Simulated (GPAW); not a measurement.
## free-standing triangular Ni monolayer, spacing 2.629 A: parallel, opposed and spinless runs

Does free-standing triangular Ni monolayer, spacing 2.629 A prefer parallel or opposed moments, or none?

Program: GPAW 26.7.0. Level of theory: PBE; plane waves with GPAW's PAW setups, scalar-relativistic. Results are calculated unless marked as measured.

**1. Starting point**

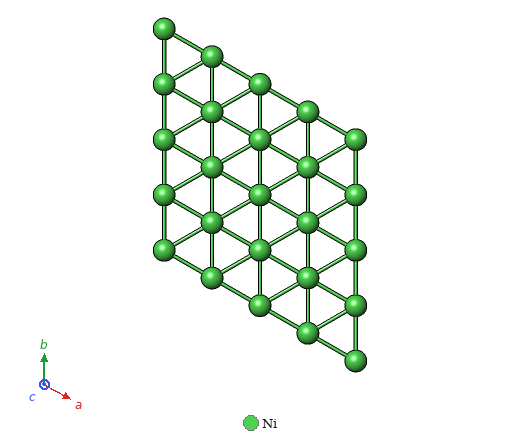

Start, viewed from above; nickel green. 4×4×1 cells are drawn. Some periodic images of atoms are drawn too.

The cell holds 1 atom: 1 Ni. Cell: a = 2.629 Å, b = 2.629 Å, c = 14.000 Å, α = 90.0°, β = 90.0°, γ = 120.0°. model lattice. Vacuum lies along c.

Structure file:

```
Ni
1.0
     2.62900    0.00000    0.00000
    -1.31450    2.27678    0.00000
     0.00000    0.00000   14.00000
Ni
1
Direct
  0.00000 0.00000 0.50000
```

**2. Order 1, typed as ferro +**

Parallel moments need no larger cell; this start tests for a ferromagnetic state only.

Contents of order1.py:

```python
import json
import numpy as np
from ase import Atoms
from ase.parallel import paropen, parprint
from gpaw import GPAW

atoms = Atoms(['Ni'],
    cell=[[2.629, 0.0, 0.0],
         [-1.3145, 2.276781, 0.0],
         [0.0, 0.0, 14.0]],
    scaled_positions=[[0.0, 0.0, 0.5]],
    pbc=True,
    magmoms=[1.0])
atoms.calc = GPAW(mode={'name': 'pw', 'ecut': 550},
    xc='PBE',
    kpts={'size': (12, 12, 1), 'gamma': True},
    occupations={'name': 'fermi-dirac', 'width': 0.1},
    convergence={'density': 1e-05, 'energy': 1e-05},
    maxiter=200,
    symmetry={'tolerance': 1e-4},
    txt='order1.txt')
e = atoms.get_potential_energy(force_consistent=True)
res = {'free_energy': e, 'energy_sigma0': atoms.get_potential_energy(), 'fermi_energy': atoms.calc.get_fermi_level()}
res['moments'] = atoms.get_magnetic_moments().tolist()
res['total'] = atoms.get_magnetic_moment()
parprint('site moments (muB):', np.round(res['moments'], 3))
parprint(f"total moment: {res['total']:.3f} muB")
parprint(f'free energy: {e:.6f} eV')
atoms.calc.write('order1.gpw')
with paropen('results.json', 'w') as f:
    json.dump(res, f)
```

Command:

```bash
> OMP_NUM_THREADS=1 python3 order1.py > order1.log
```

Numbers of over 12 decimals in the logs are rounded to 6 here.

Output:

```text
site moments (muB): [0.928]
total moment: 0.851 muB
free energy: -5.779329 eV

--- order1.txt ---
Input parameters:
  mode=PW(ecut=550),
  convergence={'density': 1e-05, 'energy': 1e-05},
  kpts=MonkhorstPack(size=(12, 12, 1), gamma=True),
  maxiter=200,
  occupations=Occupations(name='fermi-dirac', width=0.1),
  symmetry=Symmetry(tolerance=0.0001),
  xc=XC(name='PBE')

Diagonalizing LCAO Hamiltonian
Converting LCAO to pw mode

       Ni

Atoms  # Å, Bohr magnetons
|   | symbol |        x |        y |        z |    initial magnetic moments |
|---|--------|----------|----------|----------|-----------------------------|
| 0 |     Ni | 0.000000 | 0.000000 | 7.000000 | ( 0.0000,  0.0000,  1.0000) |

Unit cell  # Å
| periodic |         x |        y |         z |   lengths |     angles |
|----------|-----------|----------|-----------|-----------|------------|
|      yes |  2.629000 | 0.000000 |  0.000000 |  2.629000 |  90.000000 |
|      yes | -1.314500 | 2.276781 |  0.000000 |  2.629000 |  90.000000 |
|      yes |  0.000000 | 0.000000 | 14.000000 | 14.000000 | 119.999998 |

Number of symmetries: 24

BZ-sampling:
  Number of BZ points: 144
  Number of IBZ points: 19

  Monkhorst-Pack size: [12, 12, 1]
  Monkhorst-Pack shift: [0.041667, 0.041667, 0.0]

K-points  # in reciprocal-cell coordinates
|     |                                coordinates |     weight |
|-----|--------------------------------------------|------------|
|   0 | ( -0.00000000,  -0.00000000,   0.00000000) | 0.00694444 |
|   1 | (  0.08333333,  -0.00000000,   0.00000000) | 0.04166667 |
|   2 | (  0.16666667,  -0.08333333,   0.00000000) | 0.04166667 |
|   3 | (  0.16666667,  -0.00000000,   0.00000000) | 0.04166667 |
|   4 | (  0.25000000,  -0.08333333,   0.00000000) | 0.08333333 |
|   5 | (  0.25000000,  -0.00000000,   0.00000000) | 0.04166667 |
|   6 | (  0.33333333,  -0.16666667,   0.00000000) | 0.04166667 |
|   7 | (  0.33333333,  -0.08333333,   0.00000000) | 0.08333333 |
|   8 | (  0.33333333,  -0.00000000,   0.00000000) | 0.04166667 |
|   9 | (  0.33333333,   0.33333333,   0.00000000) | 0.01388889 |
| ... |                                            |            |
|  18 | (  0.50000000,   0.50000000,   0.00000000) | 0.02083333 |

Plane wave coefficients: 2481
Cutoff: 550.0 eV

Spin-components: 2 (collinear spins)
Bands:           12
Projectors:      6
Spin-degeneracy: 1
Datatype:        complex128

Parallelization:
  kpt:    1
  domain: 1
  band:   1

Density:
  Valence electrons: 16.0
  Components: 2
  Grid points: [15 15 80]
  Charge: 0.0  # |e|

Potential:
  Grid points: [15 15 80]

species:
  Ni:
    name:    Nickel
    Z:       28.0
    valence: 16
    core:    12
    charge:  0.0  # [|e|]
    compensation charges:
      type: gauss
      rc: 0.36  # [Å]
      lmax: 2
    cutoffs:
      filter: 2.14  # [Å]
      core: 1.98  # [Å]
    projectors
    | kind |    occ | energy [eV] | rcut [Å] |
    |------|--------|-------------|----------|
    |   4s |  2.000 |      -5.642 |    1.164 |
    |   3p |  6.000 |     -71.394 |    1.207 |
    |   4p |  0.000 |      -1.226 |    1.207 |
    |   3d |  8.000 |      -8.875 |    1.138 |
    |    s |        |      21.570 |    1.164 |
    |    d |        |      18.337 |    1.138 |

    Using partial waves for Ni as LCAO basis

Reference energy: -41367.998447  # eV

eigensolver:
  PPCG
  Converge bands: occupied
  niter=2

density mixing:
  MSR1-Mixer
  Pratt-step length: 0.05
  Maximum mixing coefficient: 0.75
  Old densities: 10
  SVD Regularization: 0.005
  Good broyden scale: 1.0
  Trust region scale: 1.0
  Backstep threshold: 4.0
  History deletion threshold: 6.0
  Fourier metric: weight=20.0, sigma=0.015

occupation numbers:
  Fermi-Dirac:
    width: 0.1000  # eV

poisson solver:
  ecut: 4400.0  # eV

xc functional:
  name: PBE with 2 nearest neighbor stencil

convergence criteria:
- Maximum integral of absolute [dens]ity change: 1e-05 electrons / valence electron
- Maximum [total energy] change in last 3 cyles: 1e-05 eV / valence electron
- Maximum integral of absolute [eigenst]ate change: 4e-08 eV^2 / valence electron
maximum number of iterations: 200

SCF iterations
|iter     |      energy | eigst |  dens |  magmom |
|---------|-------------|-------|-------|---------|
|iter:   1|       0s |   -6.297687 | +0.25 |       |  +1.0009|
|iter:   2|       2s |   -6.009611 | -0.99 | -1.02 |  +0.9870|
|iter:   3|       3s |   -5.716931 | -1.32 | -1.18 |  +0.9671|
|iter:   4|       4s |   -5.713367 | -2.43 | -1.63 |  +0.9376|
|iter:   5|       5s |   -5.720101 | -2.41 | -1.75 |  +0.8822|
|iter:   6|       6s |   -5.723336 | -3.29 | -2.20 |  +0.8702|
|iter:   7|       7s |   -5.731093 | -3.18 | -2.32 |  +0.8456|
|iter:   8|       8s |   -5.732798 | -3.93 | -2.56 |  +0.8468|
|iter:   9|       9s |   -5.736033 | -3.73 | -2.78 |  +0.8504|
|iter:  10|      10s |   -5.736084 | -4.95 | -3.41 |  +0.8509|
|iter:  11|      11s |   -5.736052c| -5.64 | -3.93 |  +0.8512|
|iter:  12|      12s |   -5.736166c| -5.93 | -4.24 |  +0.8515|
|iter:  13|      13s |   -5.736170c| -6.73 | -4.65 |  +0.8513|
|iter:  14|      14s |   -5.736183c| -7.13 | -5.16c|  +0.8512|
|iter:  15|      14s |   -5.736182c| -7.73c| -5.61c|  +0.8512|

Converged in 15 steps
Energy contributions relative to reference atoms: (reference = -41367.998447)

Energy contributions:
  Kinetic:           2.445637
  Coulomb:          -1.656617
  Zero:              0.119798
  External:          0.000000
  Xc:               -6.601852
  Entropy:          -0.086295
  Spinorbit:         0.000000
  ----------------------------
  Free energy:      -5.779329
  Extrapolated:     -5.736182

dipole moment: (-2.658248, -4.604220, 0.000002)  # |e|*Ang

Total magnetic moment: (0.000000, 0.000000, 0.851229)

Local magnetic moments
|        x |        y |        z |
|----------|----------|----------|
| 0.000000 | 0.000000 | 0.927958 |  # Ni   0

Fermi level: -3.365
Eigenvalues  # (at kpt = [-0.000, -0.000, 0.000])
| band index |      eig [eV] | occ [0-1] |      eig [eV] | occ [0-1] |
|------------|---------------|-----------|---------------|-----------|
|          0 |       -67.047 |     1.000 |       -65.951 |     1.000 |
|          1 |       -67.047 |     1.000 |       -65.951 |     1.000 |
|          2 |       -66.766 |     1.000 |       -65.653 |     1.000 |
|          3 |        -8.360 |     1.000 |        -8.360 |     1.000 |
|          4 |        -5.155 |     1.000 |        -4.366 |     1.000 |
|          5 |        -5.155 |     1.000 |        -4.291 |     1.000 |
|          6 |        -4.857 |     1.000 |        -4.291 |     1.000 |
|          7 |        -4.306 |     1.000 |        -3.058 |     0.044 |
|          8 |        -4.306 |     1.000 |        -3.058 |     0.044 |
|          9 |        -2.119 |     0.000 |        -2.212 |     0.000 |
|         10 |         1.459 |     0.000 |         1.404 |     0.000 |
|         11 |         2.520 |     0.000 |         2.434 |     0.000 |

No gap
No difference between direct/indirect transitions
```

The job ended after 18 s (1 MPI rank of Intel Xeon Platinum 8375C at 2.90GHz (Ice Lake), shared host; peak memory 0.19 GiB).

Spin moment in the augmentation sphere by atom:

| atom | spin moment in the augmentation sphere (μB) |
| --- | --- |
| Ni1 | 0.928 |

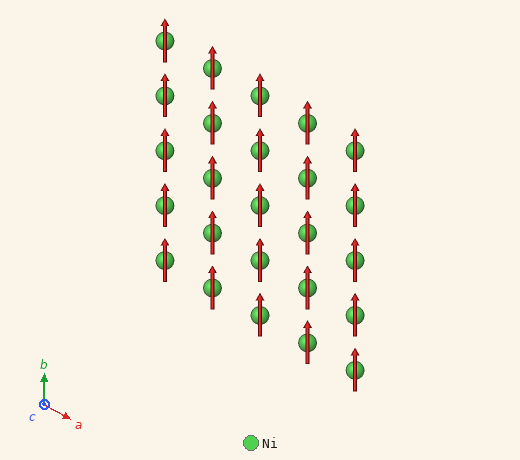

Spin moment in the augmentation sphere as arrows, the longest 0.928 μB. Up and down stand for the sign. Arrows give size and sign along the axis of quantisation, drawn up and down the page. 4×4×1 cells are drawn. Some periodic images of atoms are drawn too.

Read from the output:

* magnetization: 0.8512 μB
* final state: ferromagnetic

After 15 cycles the largest moment stands at 0.928 μB.

**3. Run 2 (antiferro q=(0,1/2,0) +-)**

Reversing part of the moments tests the sign of the couplings between them.

The cell is doubled to 2 atoms to hold this order. Its mesh is chosen so that both cells sample the same points.

order2.py is the script of step 2 with these lines changed:

```diff
@@ -6,12 +6,13 @@
 
-atoms = Atoms(['Ni'],
+atoms = Atoms(['Ni', 'Ni'],
     cell=[[2.629, 0.0, 0.0],
-         [-1.3145, 2.276781, 0.0],
+         [-2.629, 4.553562, 0.0],
          [0.0, 0.0, 14.0]],
-    scaled_positions=[[0.0, 0.0, 0.5]],
+    scaled_positions=[[0.0, 0.0, 0.5],
+         [0.0, 0.5, 0.5]],
     pbc=True,
-    magmoms=[1.0])
+    magmoms=[1.0, -1.0])
 atoms.calc = GPAW(mode={'name': 'pw', 'ecut': 550},
     xc='PBE',
-    kpts={'size': (12, 12, 1), 'gamma': True},
+    kpts={'size': (12, 6, 1), 'gamma': True},
     occupations={'name': 'fermi-dirac', 'width': 0.1},
@@ -20,3 +21,3 @@
     symmetry={'tolerance': 1e-4},
-    txt='order1.txt')
+    txt='order2.txt')
 e = atoms.get_potential_energy(force_consistent=True)
@@ -28,3 +29,3 @@
 parprint(f'free energy: {e:.6f} eV')
-atoms.calc.write('order1.gpw')
+atoms.calc.write('order2.gpw')
 with paropen('results.json', 'w') as f:
```

Command:

```bash
> OMP_NUM_THREADS=1 python3 order2.py > order2.log
```

Output:

```text
site moments (muB): [ 0.686 -0.687]
total moment: -0.000 muB
free energy: -11.388700 eV

--- order2.txt ---
Input parameters:
  mode=PW(ecut=550),
  convergence={'density': 1e-05, 'energy': 1e-05},
  kpts=MonkhorstPack(size=(12, 6, 1), gamma=True),
  maxiter=200,
  occupations=Occupations(name='fermi-dirac', width=0.1),
  symmetry=Symmetry(tolerance=0.0001),
  xc=XC(name='PBE')

Diagonalizing LCAO Hamiltonian
Converting LCAO to pw mode

         Ni
          Ni

Atoms  # Å, Bohr magnetons
|   | symbol |         x |        y |        z |    initial magnetic moments |
|---|--------|-----------|----------|----------|-----------------------------|
| 0 |     Ni |  0.000000 | 0.000000 | 7.000000 | ( 0.0000,  0.0000,  1.0000) |
| 1 |     Ni | -1.314500 | 2.276781 | 7.000000 | ( 0.0000,  0.0000, -1.0000) |

Unit cell  # Å
| periodic |         x |        y |         z |   lengths |     angles |
|----------|-----------|----------|-----------|-----------|------------|
|      yes |  2.629000 | 0.000000 |  0.000000 |  2.629000 |  90.000000 |
|      yes | -2.629000 | 4.553562 |  0.000000 |  5.258000 |  90.000000 |
|      yes |  0.000000 | 0.000000 | 14.000000 | 14.000000 | 119.999998 |

Number of symmetries: 4

BZ-sampling:
  Number of BZ points: 72
  Number of IBZ points: 38

  Monkhorst-Pack size: [12, 6, 1]
  Monkhorst-Pack shift: [0.041667, 0.083333, 0.0]

Plane wave coefficients: 4944
Cutoff: 550.0 eV

Spin-components: 2 (collinear spins)
Bands:           24
Projectors:      12
Spin-degeneracy: 1
Datatype:        complex128

Parallelization:
  kpt:    1
  domain: 1
  band:   1

Density:
  Valence electrons: 32.0
  Components: 2
  Grid points: [15 30 80]
  Charge: 0.0  # |e|

Potential:
  Grid points: [15 30 80]

[... setups left out ...]
Reference energy: -82735.996895  # eV

eigensolver:
  PPCG
  Converge bands: occupied
  niter=2

density mixing:
  MSR1-Mixer
  Pratt-step length: 0.05
  Maximum mixing coefficient: 0.75
  Old densities: 10
  SVD Regularization: 0.005
  Good broyden scale: 1.0
  Trust region scale: 1.0
  Backstep threshold: 4.0
  History deletion threshold: 6.0
  Fourier metric: weight=20.0, sigma=0.015

occupation numbers:
  Fermi-Dirac:
    width: 0.1000  # eV

poisson solver:
  ecut: 4400.0  # eV

xc functional:
  name: PBE with 2 nearest neighbor stencil

convergence criteria:
- Maximum integral of absolute [dens]ity change: 1e-05 electrons / valence electron
- Maximum [total energy] change in last 3 cyles: 1e-05 eV / valence electron
- Maximum integral of absolute [eigenst]ate change: 4e-08 eV^2 / valence electron
maximum number of iterations: 200

SCF iterations
|iter     |      energy | eigst |  dens |  magmom |
|---------|-------------|-------|-------|---------|
|iter:   1|       0s |  -12.495072 | +0.24 |       |  -0.0000|
|iter:   2|      10s |  -11.850042 | -0.88 | -0.99 |  -0.0000|
|iter:   3|      19s |  -11.242605 | -1.29 | -1.13 |  -0.0000|
|iter:   4|      29s |  -11.233903 | -2.39 | -1.64 |  +0.0000|
|iter:   5|      41s |  -11.241381 | -2.37 | -1.73 |  -0.0000|
|iter:   6|      54s |  -11.245516 | -3.34 | -2.20 |  +0.0000|
|iter:   7|      65s |  -11.250496 | -3.40 | -2.33 |  -0.0007|
|iter:   8|      77s |  -11.263298 | -3.70 | -2.49 |  +0.0062|
|iter:   9|      87s |  -11.250566 | -3.77 | -1.65 |  +0.0001|
|iter:  10|      99s |  -11.251327 | -4.87 | -2.88 |  -0.0003|
|iter:  11|     110s |  -11.251850 | -4.82 | -2.81 |  -0.0001|
|iter:  12|     121s |  -11.252414 | -5.21 | -3.39 |  -0.0001|
|iter:  13|     133s |  -11.253129 | -5.17 | -3.51 |  -0.0001|
|iter:  14|     145s |  -11.254172 | -4.88 | -3.60 |  -0.0001|
|iter:  15|     155s |  -11.254877 | -5.08 | -3.72 |  -0.0002|
|iter:  16|     166s |  -11.255405 | -5.28 | -3.84 |  -0.0002|
|iter:  17|     177s |  -11.255488 | -6.09 | -4.22 |  -0.0003|
|iter:  18|     189s |  -11.255444c| -6.93 | -4.45 |  -0.0003|
|iter:  19|     199s |  -11.255300c| -6.68 | -4.67 |  -0.0003|
|iter:  20|     209s |  -11.255305c| -7.75c| -4.95 |  -0.0003|
|iter:  21|     213s |  -11.255299c| -8.20c| -5.09c|  -0.0004|

Converged in 21 steps
Energy contributions relative to reference atoms: (reference = -82735.996895)

Energy contributions:
  Kinetic:           5.175183
  Coulomb:          -3.496696
  Zero:              0.237273
  External:          0.000000
  Xc:              -13.037658
  Entropy:          -0.266802
  Spinorbit:         0.000000
  ----------------------------
  Free energy:     -11.388700
  Extrapolated:    -11.255299

dipole moment: (-5.313146, -9.202624, 0.000007)  # |e|*Ang

Total magnetic moment: (0.000000, 0.000000, -0.000363)

Local magnetic moments
|        x |        y |         z |
|----------|----------|-----------|
| 0.000000 | 0.000000 |  0.686289 |  # Ni   0
| 0.000000 | 0.000000 | -0.686685 |  # Ni   1

Fermi level: -3.459
Eigenvalues  # (at kpt = [-0.000, 0.000, 0.000])
| band index |      eig [eV] | occ [0-1] |      eig [eV] | occ [0-1] |
|------------|---------------|-----------|---------------|-----------|
|          0 |       -66.878 |     1.000 |       -66.878 |     1.000 |
|        ... |               |           |               |           |
|          7 |        -6.069 |     1.000 |        -6.069 |     1.000 |
|          8 |        -4.987 |     1.000 |        -4.988 |     1.000 |
|          9 |        -4.687 |     1.000 |        -4.688 |     1.000 |
|         10 |        -4.676 |     1.000 |        -4.676 |     1.000 |
|         11 |        -4.586 |     1.000 |        -4.586 |     1.000 |
|         12 |        -4.257 |     1.000 |        -4.257 |     1.000 |
|         13 |        -3.688 |     0.908 |        -3.688 |     0.908 |
|         14 |        -3.495 |     0.588 |        -3.495 |     0.589 |
|         15 |        -3.227 |     0.089 |        -3.227 |     0.090 |
|         16 |        -3.220 |     0.084 |        -3.220 |     0.084 |
|         17 |        -2.134 |     0.000 |        -2.134 |     0.000 |
|         18 |        -1.187 |     0.000 |        -1.187 |     0.000 |
|         19 |         1.417 |     0.000 |         1.417 |     0.000 |
|         20 |         2.156 |     0.000 |         2.156 |     0.000 |
|         21 |         2.463 |     0.000 |         2.463 |     0.000 |
|         22 |         2.975 |     0.000 |         2.975 |     0.000 |
|         23 |         4.827 |     0.000 |         4.827 |     0.000 |

No gap
No difference between direct/indirect transitions
```

It took 3.8 min on 1 MPI rank; peak memory 0.39 GiB.

Spin moment in the augmentation sphere by atom:

| atom | spin moment in the augmentation sphere (μB) |
| --- | --- |
| Ni1 | 0.686 |
| Ni2 | -0.687 |

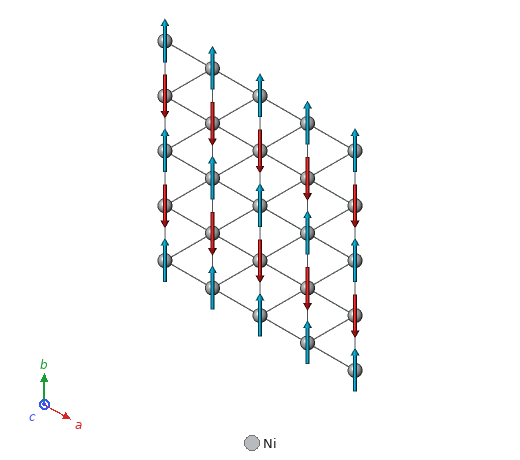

Spin moment in the augmentation sphere as arrows, the longest 0.687 μB. Up and down stand for the sign. Arrows give size and sign along the axis of quantisation, drawn up and down the page. The two directions have two colours. 4×2×1 cells are drawn. Some periodic images of atoms are drawn too.

This step gave:

```yaml
magnetization: 0 μB
final_state: antiferromagnetic
```

It lies 85.0 meV a seeded atom over the first start, and its largest moment is 0.687 μB against 0.928 μB.

**4. Run 3 (no spin polarisation)**

A run without seeds gives the energy of the state without moments.

Contents of nospin.py:

```python
import json
import numpy as np
from ase import Atoms
from ase.parallel import paropen, parprint
from gpaw import GPAW

atoms = Atoms(['Ni'],
    cell=[[2.629, 0.0, 0.0],
         [-1.3145, 2.276781, 0.0],
         [0.0, 0.0, 14.0]],
    scaled_positions=[[0.0, 0.0, 0.5]],
    pbc=True)
atoms.calc = GPAW(mode={'name': 'pw', 'ecut': 550},
    xc='PBE',
    kpts={'size': (12, 12, 1), 'gamma': True},
    occupations={'name': 'fermi-dirac', 'width': 0.1},
    convergence={'density': 1e-05, 'energy': 1e-05},
    maxiter=200,
    symmetry={'tolerance': 1e-4},
    txt='nospin.txt')
e = atoms.get_potential_energy(force_consistent=True)
res = {'free_energy': e, 'energy_sigma0': atoms.get_potential_energy(), 'fermi_energy': atoms.calc.get_fermi_level()}
parprint(f'free energy: {e:.6f} eV')
atoms.calc.write('nospin.gpw')
with paropen('results.json', 'w') as f:
    json.dump(res, f)
```

Command:

```bash
> OMP_NUM_THREADS=1 python3 nospin.py > nospin.log
```

Output:

```text
free energy: -5.664139 eV

--- nospin.txt ---
Input parameters:
  mode=PW(ecut=550),
  convergence={'density': 1e-05, 'energy': 1e-05},
  kpts=MonkhorstPack(size=(12, 12, 1), gamma=True),
  maxiter=200,
  occupations=Occupations(name='fermi-dirac', width=0.1),
  symmetry=Symmetry(tolerance=0.0001),
  xc=XC(name='PBE')

Diagonalizing LCAO Hamiltonian
Converting LCAO to pw mode

       Ni

Atoms  # Å, Bohr magnetons
[...]
|------------|---------------|-----------|
|          0 |       -66.436 |     2.000 |
|          1 |       -66.436 |     2.000 |
|          2 |       -66.043 |     2.000 |
|          3 |        -8.305 |     2.000 |
|          4 |        -4.676 |     2.000 |
[...]
|          8 |        -3.562 |     0.742 |
|          9 |        -2.132 |     0.000 |
|         10 |         1.422 |     0.000 |
|         11 |         2.468 |     0.000 |

No gap
No difference between direct/indirect transitions


[key lines of the parts left out:]
Free energy:      -5.664139
Converged in 13 steps
dipole moment: (-2.654383, -4.597527, 0.000002)  # |e|*Ang
Fermi level: -3.615
```

Elapsed: 11 s, on 1 MPI rank; peak memory 0.17 GiB.

This step gave:

* final state: non-magnetic (no spin polarisation)

It lies 115 meV a seeded atom over the first start.

**5. Energies of the orders**

These are free energies at a smearing of 0.1 eV, so its entropy term is in the differences. They are divided by the number of seeded atoms, so that cells of unlike size compare. Wavevectors q in the names are fractions of the reciprocal vectors of the first run's cell.

Orders:

| start | final state | typed order kept | energy over the lowest (meV a seeded atom) | largest site moment (μB) | net moment (μB a primitive cell) | mesh matched | CPU time (s) |
| --- | --- | --- | --- | --- | --- | --- | --- |
| ferro + | ferromagnetic | yes | 0 | 0.928 | 0.8512 | yes | 18.06 |
| antiferro q=(0,1/2,0) +- | antiferromagnetic | yes | 84.98 | 0.6867 | 1.81e-4 | yes | 228.8 |
| no spin polarisation | non-magnetic | - | 115.2 | 0 | 0 | yes | 10.45 |

**6. Outcome**

```json
{
  "lowest state found": "ferromagnetic (typed ferro +)",
  "largest site moment": "0.928 μB",
  "next state": "antiferromagnetic, 85.0 meV a seeded atom higher",
  "energy gained by spin polarisation": "115 meV a seeded atom"
}
```

**Reading.** The lowest state found is ferromagnetic, reached from the start ferro +, with moments up to 0.928 μB. The next state costs 85 meV a seeded atom. Only 3 starts are shown; other collinear patterns, canted and longer-period orders are not.

[Logs and program files are shortened in this print: banners, set-up blocks, solver, clock and traceback lines can be left out without a mark of their own.]

[Logs are printed without paths, hosts, clocks, repeated set-up lines and the standing remarks that a program may print on its own settings, such as how far it seeks lower states.]

[Hosts, paths, dates, database ids (printed as entryN), source tags and the programs' standing remarks are cut or masked in the printed files.]

[Where a cell is said to come from a database of computed structures, the database is the Materials Project.]
